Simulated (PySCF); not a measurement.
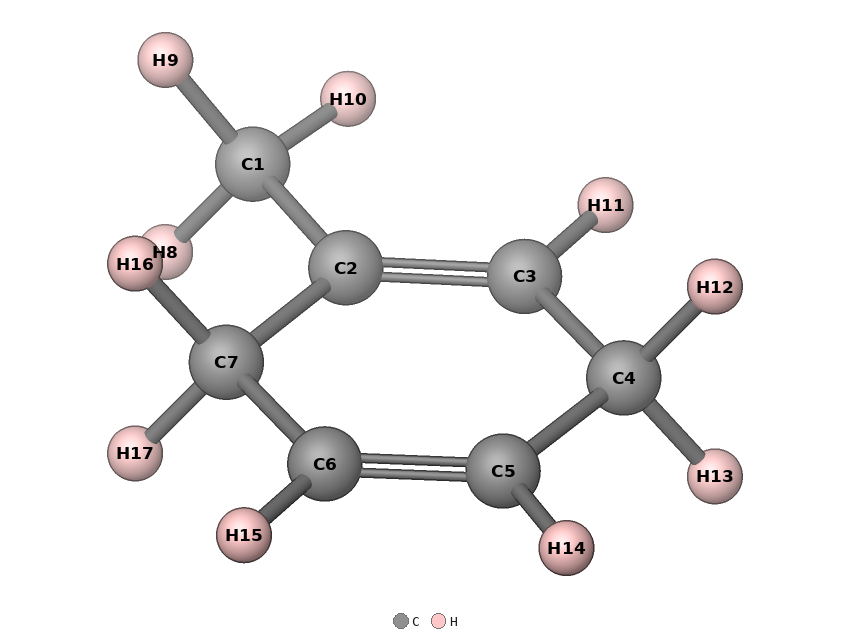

Depth is shown by fading: the farther an atom, the more it takes the colour of the background. Computed geometry: PBE0-D3(BJ)/def2-SVP optimisation. No frequency run is at hand to confirm it as a minimum.

**How is the 6-membered ring C2–C3–C4–C5–C6–C7 puckered?**

It is planar. The Cremer–Pople amplitude Q is 0.00 Å.

**Give the torsion angles round the ring, beginning with the bond from its second to its third atom.**

0°, 0°, 0°, 0°, 0°, 0°.

Run time: the PBE0-D3(BJ)/def2-SVP geometry optimisation behind this (17 atoms in its input) took 33 s of wall time on one thread (processor not recorded).
